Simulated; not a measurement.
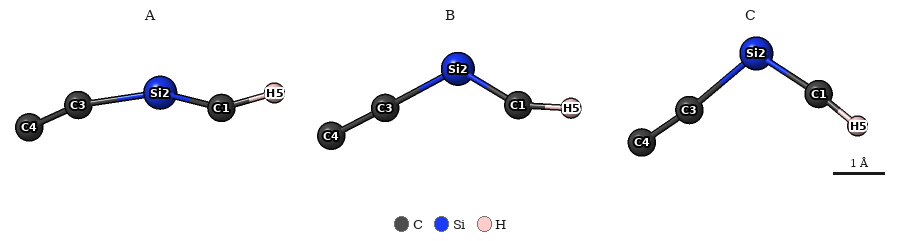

3 geometries from one relaxation of C$_{3}$HSi (multiplicity 2), in shuffled order. A ball-and-stick model, seen at a tilt.



These are results of UKS PBE-D4/def2-SVP, not measurements. (force threshold 0.03 eV/Å; at most 250 steps)

Order the frames from highest to lowest energy.

C, B, A. They are steps 0, 3, 15, at +20.9 kcal/mol, +4.72 kcal/mol relative to the last. Si2 moves most after the best rigid fit: 0.78 Å. By element the largest moves are Si 0.78 Å, H 0.73 Å, C 0.48 Å. Near-neighbour distances that change, for instance: Si2–C3 1.806 → 1.719 Å, C3–C4 1.211 → 1.290 Å, C1–Si2 1.786 → 1.707 Å, C1–H5 1.060 → 1.102 Å. Among the angles between lasting bonds that change: C1–Si2–C3 112.9° → 148.4°, Si2–C1–H5 164.4° → 137.3°, Si2–C3–C4 173.4° → 158.4°. After 11 accepted moves (15 points after the start) the energy has fallen by 20.9 kcal/mol. The largest force component goes from 6.4 to 0.0072 eV/Å. The line search rejected the trial steps at points 7, 9, 11, 14 of the run, counted from 0. Cost: 31 s on 2 threads of Arm Neoverse V1, with other jobs on the host.
